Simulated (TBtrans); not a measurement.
# Eigenchannels: three Al atoms in a Si chain

The transmission of three Al atoms in a Si chain is taken apart here into eigenchannels, independent ways through the junction (PBE in SIESTA and TBtrans, DZP basis). They are numbered by size at each energy, so that one number can stand for different waves at different energies. The atoms stand where they were built, without relaxation. Both spins are treated alike.

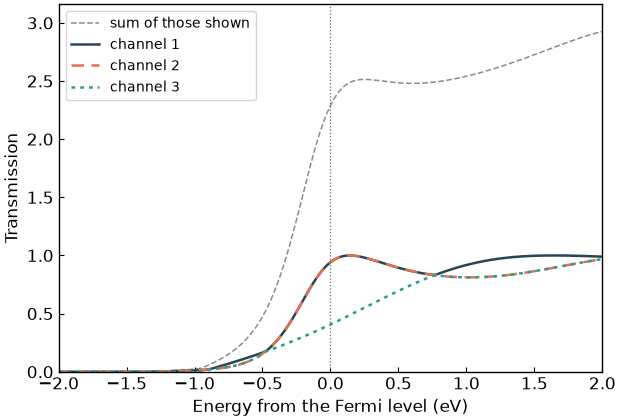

At the Fermi level channel 1, channel 2 and channel 3 pass 0.94, 0.94 and 0.41 of an electron wave for each spin. In this window channel 2 passes more than a tenth only from −0.57 eV on. The leads are straight, evenly spaced chains, which a free chain of such atoms needn't be.

Values given without a source come from calculations.

Cost of the run (TBtrans, transmission, PBE, AlSi4, 15 atoms, k-mesh 1×1×2, basis DZP, transverse mesh 1×1): 2.4 s of wall time on 2 MPI ranks of Intel Xeon Platinum 8559C (Emerald Rapids), shared host. The earlier runs whose files it reads are not counted.
